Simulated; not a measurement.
# Nudged elastic band of AlNH4Cl2

System: AlNH4Cl2.
Method: RKS PBE0-D4/6-31G*.

It belongs to a series of runs on one base structure; here: band between the two ends. Figures and captions count atoms from 1; the log counts them from 0 in places.

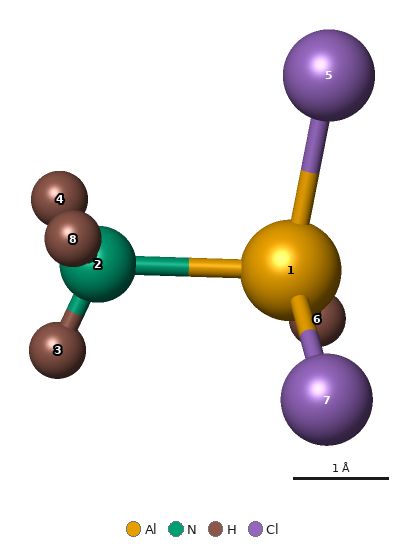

The input geometry (ball-and-stick view, seen at a tilt; atoms are numbered from 1 in the order of the input). Sticks mark near contacts. Bond lengths as drawn: Al–Cl 2.14 Å, Al–H 1.58 Å, Al–N 2.03 Å and H–N 1.02 Å.

### Input
```yaml
crystal:
  periodic: [false, false, false]
  atoms:
    - { symbol: Al, position_ang: [0.072998, -0.602494, 0.081443] }
    - { symbol: "N", position_ang: [0.126669, -0.203917, 2.075886] }
    - { symbol: H, position_ang: [-0.725192, -0.504049, 2.548872] }
    - { symbol: H, position_ang: [0.260799, 0.789752, 2.26073] }
    - { symbol: Cl, position_ang: [1.980095, 0.205215, -0.442113] }
    - { symbol: H, position_ang: [-1.213755, 0.153937, -0.444757] }
    - { symbol: Cl, position_ang: [-0.010487, -2.733942, 0.197718] }
    - { symbol: H, position_ang: [0.907272, -0.704403, 2.50122] }
basis:
  gaussian: { orbitals: "6-31G*" }
hamiltonian:
  xc: pbe0
  dispersion: d4
neb:
  order_check: false
  images: 9
  f_tol: 0.03
  max_iterations: 43
  final_atoms:
    - { symbol: Al, position_ang: [0.06870948, -0.61782643, 0.08671154] }
    - { symbol: "N", position_ang: [0.11942562, -0.21092321, 2.08773152] }
    - { symbol: H, position_ang: [-0.76200119, 0.16539998, 2.43468365] }
    - { symbol: H, position_ang: [0.85603766, 0.46423356, 2.29226648] }
    - { symbol: Cl, position_ang: [1.80122662, 0.47865864, -0.51761821] }
    - { symbol: H, position_ang: [-1.33759239, -0.07539246, -0.39488919] }
    - { symbol: Cl, position_ang: [0.32952773, -2.73748695, 0.185713] }
    - { symbol: H, position_ang: [0.32306546, -1.06656413, 2.60440022] }
  initial_path:
    images:
      - { positions_ang: [[0.072998, -0.602494, 0.081443], [0.126669, -0.203917, 2.075886], [-0.725192, -0.504049, 2.548872], [0.260799, 0.789752, 2.26073], [1.980095, 0.205215, -0.442113], [-1.213755, 0.153937, -0.444757], [-0.010487, -2.733942, 0.197718], [0.907272, -0.704403, 2.50122]] }
      - { positions_ang: [[0.06275685, -0.4849923, 0.06330269], [0.08903223, -0.16313168, 2.11254135], [-0.76921519, -0.46410398, 2.59091486], [0.36531463, 0.69407063, 2.3722844], [1.98226251, 0.17589973, -0.56433142], [-1.23070363, 0.10779051, -0.52338162], [0.11587953, -2.65245154, 0.3234534], [0.78307208, -0.81298238, 2.40421534]] }
      - { positions_ang: [[0.05251571, -0.3674906, 0.04516239], [0.05139546, -0.12234637, 2.1491967], [-0.81323838, -0.42415896, 2.63295772], [0.46983025, 0.59838926, 2.48383879], [1.98443003, 0.14658447, -0.68654984], [-1.24765227, 0.06164402, -0.60200623], [0.24224605, -2.57096107, 0.4491888], [0.65887215, -0.92156175, 2.30721068]] }
      - { positions_ang: [[0.04227456, -0.24998889, 0.02702208], [0.01375869, -0.08156105, 2.18585205], [-0.85726158, -0.38421394, 2.67500058], [0.57434588, 0.50270789, 2.59539319], [1.98659754, 0.1172692, -0.80876826], [-1.2646009, 0.01549753, -0.68063085], [0.36861258, -2.48947061, 0.57492419], [0.53467223, -1.03014113, 2.21020601]] }
      - { positions_ang: [[0.03203342, -0.13248719, 0.00888178], [-0.02387808, -0.04077574, 2.22250739], [-0.90128477, -0.34426892, 2.71704344], [0.67886151, 0.40702652, 2.70694758], [1.98876505, 0.08795393, -0.93098667], [-1.28154954, -0.03064896, -0.75925546], [0.4949791, -2.40798015, 0.70065959], [0.4104723, -1.1387205, 2.11320135]] }
      - { positions_ang: [[0.02179227, -0.01498549, -0.00925853], [-0.06151485, 9.58e-06, 2.25916274], [-0.94530796, -0.30432389, 2.7590863], [0.78337714, 0.31134515, 2.81850198], [1.99093257, 0.05863866, -1.05320509], [-1.29849817, -0.07679545, -0.83788008], [0.62134563, -2.32648969, 0.82639499], [0.28627238, -1.24729988, 2.01619669]] }
      - { positions_ang: [[0.03117571, -0.13555368, 0.00993548], [-0.02532676, -0.04217698, 2.2248765], [-0.9086466, -0.21037912, 2.69420577], [0.79790924, 0.34192283, 2.71325488], [1.95299138, 0.14264266, -0.94608772], [-1.30631702, -0.07651485, -0.7492819], [0.56298205, -2.40868914, 0.69825859], [0.29363099, -1.21115273, 2.1338374]] }
      - { positions_ang: [[0.04055915, -0.25612186, 0.0291295], [0.01086134, -0.08436354, 2.19059025], [-0.87198525, -0.11643435, 2.62932524], [0.81244135, 0.37250052, 2.60800778], [1.91505019, 0.22664665, -0.83897034], [-1.31413586, -0.07623425, -0.66068372], [0.50461847, -2.49088859, 0.57012219], [0.30098961, -1.17500558, 2.2514781]] }
      - { positions_ang: [[0.0499426, -0.37669005, 0.04832351], [0.04704943, -0.1265501, 2.15630401], [-0.8353239, -0.02248957, 2.56444471], [0.82697345, 0.4030782, 2.50276068], [1.877109, 0.31065065, -0.73185297], [-1.32195471, -0.07595366, -0.57208555], [0.44625489, -2.57308804, 0.4419858], [0.30834823, -1.13885843, 2.36911881]] }
      - { positions_ang: [[0.05932604, -0.49725824, 0.06751753], [0.08323753, -0.16873666, 2.12201776], [-0.79866254, 0.0714552, 2.49956418], [0.84150556, 0.43365588, 2.39751358], [1.83916781, 0.39465465, -0.62473559], [-1.32977355, -0.07567306, -0.48348737], [0.38789131, -2.65528749, 0.3138494], [0.31570684, -1.10271128, 2.48675952]] }
      - { positions_ang: [[0.06870948, -0.61782643, 0.08671154], [0.11942562, -0.21092321, 2.08773152], [-0.76200119, 0.16539998, 2.43468365], [0.85603766, 0.46423356, 2.29226648], [1.80122662, 0.47865864, -0.51761821], [-1.33759239, -0.07539246, -0.39488919], [0.32952773, -2.73748695, 0.185713], [0.32306546, -1.06656413, 2.60440022]] }
```

Hardware: 1 thread of Arm Neoverse V1, 24 GiB of memory available, shared host.

Launched with:
```bash
dft run input.yaml --threads 1 --pin off --max-ram 2048MiB --backend cpu --events-out ev --progress --plain --runs-dir out
```

### What the program printed
```
Engine: dft, aarch64-unknown-linux-gnu
Functional definition: PBE0
  parameter a = 0.25
  parameter kappa = 0.804
  parameter beta = 0.06672455060314922
  exchange = (1 - a)*pbe_x(kappa = kappa, mu = beta*pi^2/3) + a*exact_x
  correlation = pbe_c(beta = beta)
849 factors; integrals over basis functions are off by at most 3.6e-4 eV
mean field evaluation 1: about -33184.5287 eV, gradient 4.1e1 eV
mean field evaluation 2: about -33183.6023 eV, gradient 4.6e1 eV
mean field evaluation 4: about -33187.9680 eV, gradient 1.0e0 eV
mean field evaluation 8: about -33187.9865 eV, gradient 8.2e-3 eV
mean field -33187.98648944 eV, -1219.6360078618 hartree, gradient 2.5e-5 eV, S^2 0.000000; 0 other end points of the search recorded, 0 dependent functions left out
the calculation of the forces begins
reference -33187.98652018 eV, -1219.6360089913 hartree; 29, 29 occupied and 51, 51 virtual orbitals, 849 factors
849 factors; integrals over basis functions are off by at most 3.8e-4 eV
mean field evaluation 16: about -33187.9304 eV, gradient 3.7e0 eV
mean field -33187.97864552 eV, -1219.6357196028 hartree, gradient 2.9e-5 eV, S^2 0.000000; 0 other end points of the search recorded, 0 dependent functions left out
[... from here on the field's lines of each further geometry are left out, up to the last ...]
NEB iter   1: max|band force component| = 7.178e0 eV/Å  barrier→ = 2.9120 eV  barrier← = 2.9035 eV  Δτ_max = 0.2000 Å  (263 SCF iters)
NEB iter   2: max|band force component| = 2.607e0 eV/Å  barrier→ = 1.5381 eV  barrier← = 1.5295 eV  Δτ_max = 0.1918 Å  (239 SCF iters)
NEB iter   3: max|band force component| = 3.825e0 eV/Å  barrier→ = 0.7653 eV  barrier← = 0.7568 eV  Δτ_max = 0.0995 Å  (249 SCF iters)
NEB iter   4: max|band force component| = 1.056e0 eV/Å  barrier→ = 0.5071 eV  barrier← = 0.4986 eV  Δτ_max = 0.2000 Å  (241 SCF iters)
NEB iter   5: max|band force component| = 1.075e0 eV/Å  barrier→ = 0.2081 eV  barrier← = 0.1995 eV  Δτ_max = 0.1745 Å  (233 SCF iters)
NEB iter   6: max|band force component| = 7.305e-1 eV/Å  barrier→ = 0.0700 eV  barrier← = 0.0614 eV  Δτ_max = 0.1256 Å  (236 SCF iters)
NEB iter   7: max|band force component| = 2.570e-1 eV/Å  barrier→ = 0.0234 eV  barrier← = 0.0148 eV  CI = image 5  Δτ_max = 0.1632 Å  (240 SCF iters)
NEB iter   8: max|band force component| = 2.998e-1 eV/Å  barrier→ = 0.0183 eV  barrier← = 0.0098 eV  CI = image 5  Δτ_max = 0.0625 Å  (233 SCF iters)
NEB iter   9: max|band force component| = 2.216e-1 eV/Å  barrier→ = 0.0200 eV  barrier← = 0.0114 eV  CI = image 5  Δτ_max = 0.0584 Å  (232 SCF iters)
NEB iter  10: max|band force component| = 1.341e-1 eV/Å  barrier→ = 0.0174 eV  barrier← = 0.0088 eV  CI = image 5  Δτ_max = 0.1201 Å  (226 SCF iters)
NEB iter  11: max|band force component| = 1.851e-1 eV/Å  barrier→ = 0.0123 eV  barrier← = 0.0037 eV  CI = image 5  Δτ_max = 0.0599 Å  (217 SCF iters)
NEB iter  12: max|band force component| = 4.291e-1 eV/Å  barrier→ = 0.0083 eV  barrier← = -0.0002 eV  CI = image 9  Δτ_max = 0.1195 Å  (232 SCF iters)
NEB iter  13: max|band force component| = 1.794e-1 eV/Å  barrier→ = 0.0084 eV  barrier← = -0.0001 eV  CI = image 9  Δτ_max = 0.0673 Å  (230 SCF iters)
NEB iter  14: max|band force component| = 1.789e-1 eV/Å  barrier→ = 0.0085 eV  barrier← = -0.0001 eV  CI = image 9  Δτ_max = 0.0181 Å  (222 SCF iters)
NEB iter  15: max|band force component| = 7.918e-2 eV/Å  barrier→ = 0.0085 eV  barrier← = -0.0000 eV  CI = image 9  Δτ_max = 0.0097 Å  (187 SCF iters)
NEB iter  16: max|band force component| = 6.376e-2 eV/Å  barrier→ = 0.0085 eV  barrier← = -0.0000 eV  CI = image 9  Δτ_max = 0.0050 Å  (171 SCF iters)
NEB iter  17: max|band force component| = 2.292e-2 eV/Å  barrier→ = 0.0085 eV  barrier← = -0.0000 eV  CI = image 9  Δτ_max = 0.0198 Å  (172 SCF iters)
NEB iter  18: max|band force component| = 9.357e-2 eV/Å  barrier→ = 0.0084 eV  barrier← = -0.0001 eV  CI = image 9  Δτ_max = 0.0110 Å  (27 SCF iters)
the calculation of the forces begins
reference -33187.97923519 eV, -1219.6357412730 hartree; 29, 29 occupied and 51, 51 virtual orbitals, 849 factors
849 factors; integrals over basis functions are off by at most 3.8e-4 eV
mean field -33187.97873755 eV, -1219.6357229849 hartree, gradient 8.0e-6 eV, S^2 0.000000; 1 other end points of the search recorded, 0 dependent functions left out
the calculation of the forces begins
reference -33187.97876779 eV, -1219.6357240961 hartree; 29, 29 occupied and 51, 51 virtual orbitals, 849 factors
NEB iter  19: max|band force component| = 3.298e-3 eV/Å  barrier→ = 0.0085 eV  barrier← = -0.0001 eV  CI = image 9  Δτ_max = 0.0000 Å  (381 SCF iters)
```

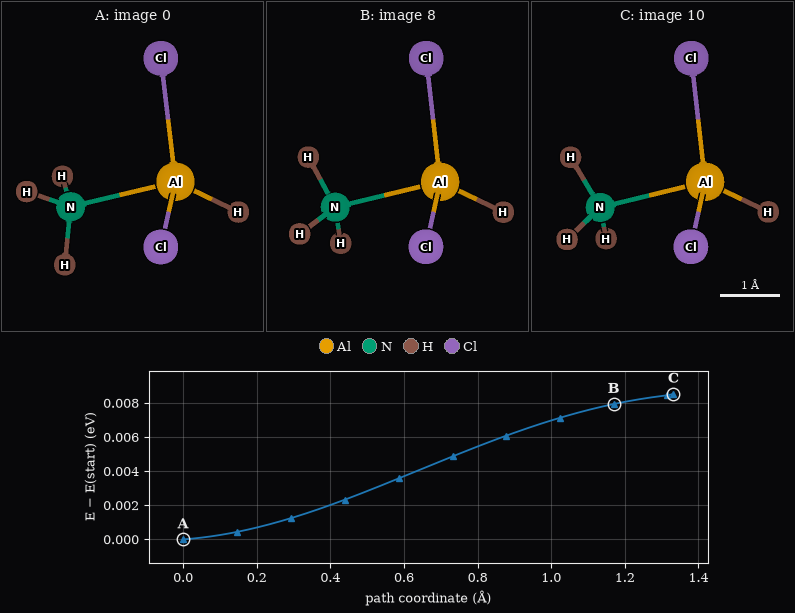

Images of the last band (counted from 0; ball-and-stick, seen at a tilt) above the energy along the path; the line is a cubic interpolation that uses the forces. No image lies above both ends; the end is 0.009 eV above the start. The path is 1.33 Å long. The band converged in 19 iterations.

```
Total energy: -33188.13929539 eV, -1219.6416233767 hartree
Atom 0 at     0.074755    -0.616824     0.086183 Å, force    -0.001229     0.000608     0.000569 eV/Å
Atom 1 at     0.113092    -0.212195     2.087946 Å, force    -0.001195    -0.000765     0.000985 eV/Å
Atom 2 at    -0.773494     0.155311     2.430717 Å, force     0.000757    -0.002010    -0.000624 eV/Å
Atom 3 at     0.841719     0.470971     2.294195 Å, force    -0.000401     0.000591    -0.001961 eV/Å
Atom 4 at     1.812087     0.481450    -0.501905 Å, force     0.002299     0.000269     0.000513 eV/Å
Atom 5 at    -1.329483    -0.076870    -0.404849 Å, force    -0.000836     0.000345    -0.000168 eV/Å
Atom 6 at     0.336043    -2.736931     0.179973 Å, force    -0.000525    -0.000582    -0.000371 eV/Å
Atom 7 at     0.323679    -1.064814     2.606739 Å, force     0.001131     0.001544     0.001057 eV/Å
Dipole moment:    -0.340336     0.424548     1.273639 e Å
this run last wrote the band of iteration 19 to [file]; this run last wrote the band within `neb.f_tol` of iteration 17 to [file]
```

### The last band as extended XYZ (Å, eV, eV/Å)
```
8
Properties=species:S:1:pos:R:3:forces:R:3 image=0 energy=-33188.14772
Al    0.0730   -0.6025    0.0814    0.0004  -0.0004  -0.0014
N     0.1267   -0.2039    2.0759   -0.0007   0.0002   0.0005
H    -0.7252   -0.5040    2.5489    0.0003  -0.0007   0.0004
H     0.2608    0.7898    2.2607   -0.0009   0.0001   0.0002
Cl    1.9801    0.2052   -0.4421    0.0000  -0.0006   0.0000
H    -1.2138    0.1539   -0.4448    0.0003   0.0006   0.0002
Cl   -0.0105   -2.7339    0.1977   -0.0002   0.0003   0.0004
H     0.9073   -0.7044    2.5012    0.0008   0.0004  -0.0004
8
Properties=species:S:1:pos:R:3:forces:R:3 image=1 energy=-33188.14728
Al    0.0748   -0.6036    0.0814    0.0000   0.0001   0.0000
N     0.1233   -0.2051    2.0766    0.0001   0.0001  -0.0002
H    -0.7572   -0.4348    2.5361    0.0006  -0.0021   0.0004
H     0.3323    0.7758    2.2599   -0.0022   0.0005   0.0000
Cl    1.9660    0.2390   -0.4449    0.0006  -0.0010   0.0003
H    -1.2264    0.1292   -0.4427    0.0005   0.0008  -0.0001
Cl    0.0308   -2.7364    0.1960   -0.0012   0.0001   0.0001
H     0.8547   -0.7640    2.5165    0.0015   0.0016  -0.0004
8
Properties=species:S:1:pos:R:3:forces:R:3 image=2 energy=-33188.14647
Al    0.0822   -0.6049    0.0812    0.0001   0.0001   0.0002
N     0.1147   -0.2062    2.0773    0.0002   0.0001  -0.0004
H    -0.7911   -0.3638    2.5177    0.0007  -0.0033   0.0006
H     0.3959    0.7564    2.2615   -0.0032   0.0011  -0.0001
Cl    1.9592    0.2729   -0.4386    0.0009  -0.0014   0.0004
H    -1.2305    0.1032   -0.4481    0.0007   0.0012  -0.0002
Cl    0.0779   -2.7386    0.1931   -0.0018   0.0000   0.0001
H     0.7901   -0.8189    2.5348    0.0025   0.0022  -0.0006
8
Properties=species:S:1:pos:R:3:forces:R:3 image=3 energy=-33188.14538
Al    0.0922   -0.6061    0.0809    0.0002   0.0001   0.0000
N     0.1034   -0.2079    2.0784    0.0006  -0.0002  -0.0011
H    -0.8224   -0.2939    2.4963    0.0005  -0.0040   0.0009
H     0.4526    0.7314    2.2666   -0.0041   0.0017   0.0001
Cl    1.9538    0.3106   -0.4285    0.0010  -0.0018   0.0006
H    -1.2315    0.0748   -0.4565    0.0008   0.0015  -0.0002
Cl    0.1316   -2.7398    0.1891   -0.0023   0.0000   0.0001
H     0.7187   -0.8690    2.5528    0.0032   0.0026  -0.0005
8
Properties=species:S:1:pos:R:3:forces:R:3 image=4 energy=-33188.14414
Al    0.0974   -0.6075    0.0810    0.0001   0.0006   0.0007
N     0.0968   -0.2093    2.0798   -0.0008   0.0000  -0.0019
H    -0.8409   -0.2233    2.4792   -0.0004  -0.0046   0.0008
H     0.5124    0.7016    2.2724   -0.0033   0.0026  -0.0003
Cl    1.9396    0.3480   -0.4279    0.0013  -0.0019   0.0006
H    -1.2398    0.0450   -0.4583    0.0008   0.0018  -0.0003
Cl    0.1818   -2.7403    0.1864   -0.0024  -0.0004   0.0000
H     0.6510   -0.9141    2.5664    0.0048   0.0019   0.0004
8
Properties=species:S:1:pos:R:3:forces:R:3 image=5 energy=-33188.14285
Al    0.0972   -0.6135    0.0825   -0.0002  -0.0009   0.0000
N     0.0954   -0.2066    2.0806   -0.0029  -0.0003  -0.0034
H    -0.8463   -0.1459    2.4657   -0.0004  -0.0054   0.0010
H     0.5761    0.6719    2.2724   -0.0014   0.0029   0.0011
Cl    1.9170    0.3779   -0.4397    0.0012  -0.0021   0.0003
H    -1.2554    0.0088   -0.4544    0.0010   0.0016  -0.0005
Cl    0.2266   -2.7442    0.1931   -0.0023   0.0016   0.0001
H     0.5877   -0.9483    2.5788    0.0050   0.0026   0.0014
8
Properties=species:S:1:pos:R:3:forces:R:3 image=6 energy=-33188.14163
Al    0.0904   -0.6130    0.0833    0.0000   0.0016  -0.0001
N     0.1008   -0.2095    2.0833    0.0006   0.0008  -0.0014
H    -0.8364   -0.0714    2.4592   -0.0004  -0.0039   0.0008
H     0.6497    0.6275    2.2781   -0.0038   0.0022   0.0000
Cl    1.8897    0.4069   -0.4565    0.0009  -0.0021   0.0006
H    -1.2763   -0.0105   -0.4399    0.0006   0.0015  -0.0002
Cl    0.2535   -2.7418    0.1856   -0.0019  -0.0011   0.0003
H     0.5270   -0.9882    2.5859    0.0039   0.0008   0.0000
8
Properties=species:S:1:pos:R:3:forces:R:3 image=7 energy=-33188.14058
Al    0.0814   -0.6125    0.0844    0.0000  -0.0002  -0.0009
N     0.1086   -0.2119    2.0858   -0.0008  -0.0012   0.0015
H    -0.8166    0.0043    2.4543   -0.0005  -0.0025   0.0001
H     0.7232    0.5777    2.2826   -0.0025   0.0023  -0.0004
Cl    1.8597    0.4327   -0.4766    0.0014  -0.0013   0.0004
H    -1.2994   -0.0284   -0.4224    0.0005   0.0011   0.0000
Cl    0.2756   -2.7395    0.1791   -0.0018   0.0003   0.0003
H     0.4658   -1.0224    2.5917    0.0038   0.0014  -0.0011
8
Properties=species:S:1:pos:R:3:forces:R:3 image=8 energy=-33188.13978
Al    0.0757   -0.6141    0.0855   -0.0002   0.0003   0.0000
N     0.1131   -0.2126    2.0873   -0.0006   0.0001  -0.0002
H    -0.7949    0.0807    2.4453   -0.0008  -0.0024   0.0000
H     0.7879    0.5256    2.2865   -0.0010   0.0018  -0.0002
Cl    1.8334    0.4572   -0.4919    0.0005  -0.0010   0.0004
H    -1.3179   -0.0510   -0.4102    0.0005   0.0011  -0.0001
Cl    0.3024   -2.7381    0.1773   -0.0011  -0.0005   0.0001
H     0.3986   -1.0474    2.5992    0.0026   0.0006   0.0000
8
Properties=species:S:1:pos:R:3:forces:R:3 image=9 energy=-33188.13926
Al    0.0748   -0.6168    0.0862   -0.0012   0.0006   0.0006
N     0.1131   -0.2122    2.0879   -0.0012  -0.0008   0.0010
H    -0.7735    0.1553    2.4307    0.0008  -0.0020  -0.0006
H     0.8417    0.4710    2.2942   -0.0004   0.0006  -0.0020
Cl    1.8121    0.4814   -0.5019    0.0023   0.0003   0.0005
H    -1.3295   -0.0769   -0.4048   -0.0008   0.0003  -0.0002
Cl    0.3360   -2.7369    0.1800   -0.0005  -0.0006  -0.0004
H     0.3237   -1.0648    2.6067    0.0011   0.0015   0.0011
8
Properties=species:S:1:pos:R:3:forces:R:3 image=10 energy=-33188.13918
Al    0.0687   -0.6178    0.0867   -0.0036   0.0126   0.0027
N     0.1194   -0.2109    2.0877   -0.0016  -0.0011   0.0074
H    -0.7620    0.1654    2.4347    0.0068  -0.0037  -0.0055
H     0.8560    0.4642    2.2923   -0.0025  -0.0006  -0.0048
Cl    1.8012    0.4787   -0.5176    0.0062  -0.0006   0.0022
H    -1.3376   -0.0754   -0.3949   -0.0058  -0.0043  -0.0028
Cl    0.3295   -2.7375    0.1857   -0.0008  -0.0064  -0.0034
H     0.3231   -1.0666    2.6044    0.0011   0.0042   0.0041
```

### Summary

```tsv
quantity	value
outcome	converged
highest image above the start	0.009 eV
highest image above the end	0.000 eV
wall time	10 min
peak memory	0.17 GiB
```

### Notes

Whether the highest image is a saddle point, and of what order, was not checked.
